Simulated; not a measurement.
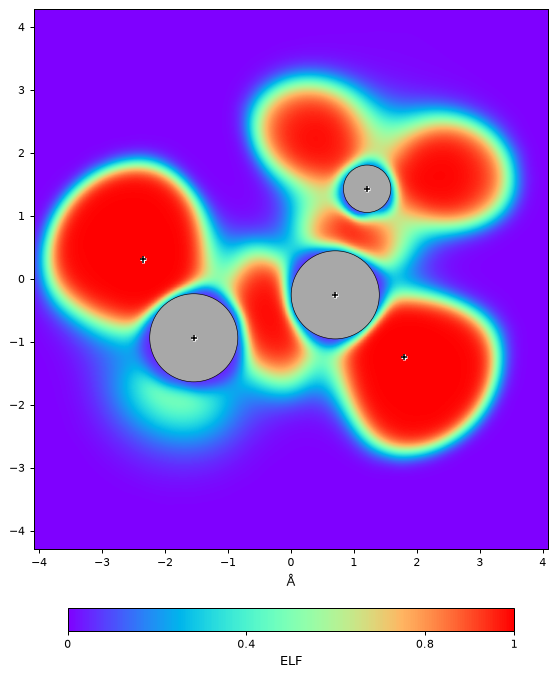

The electron localisation function on a plane through atoms (crosses mark nuclei in the plane; grey discs cover the cores).

All numbers below come from isolated molecule in a Gaussian basis; Kohn-Sham density functional theory, functional PBE0.

Candidates:
A. CH6GaSi2 (charge +1)
B. C3H7 (doublet)
C. CHCl2F

Which candidate gave the map?

Candidate A: CH6GaSi2 on the plane of atoms C1, Si4 and Si3, which holds C, Si and H. C–Si (1.76 Å): the ELF peaks at about 0.95 between the atoms (localised, covalent bonding). Si–Si (2.35 Å): the ELF peaks at about 1 between the atoms: a shared electron pair.

Time and hardware: 3 timed runs behind this (inputs of 5 to 10 atoms) took 14 to 29 s of wall time each, on 1 to 2 threads of AMD EPYC (Zen 3). The hosts were shared, so the times are rough. The program was a development build.
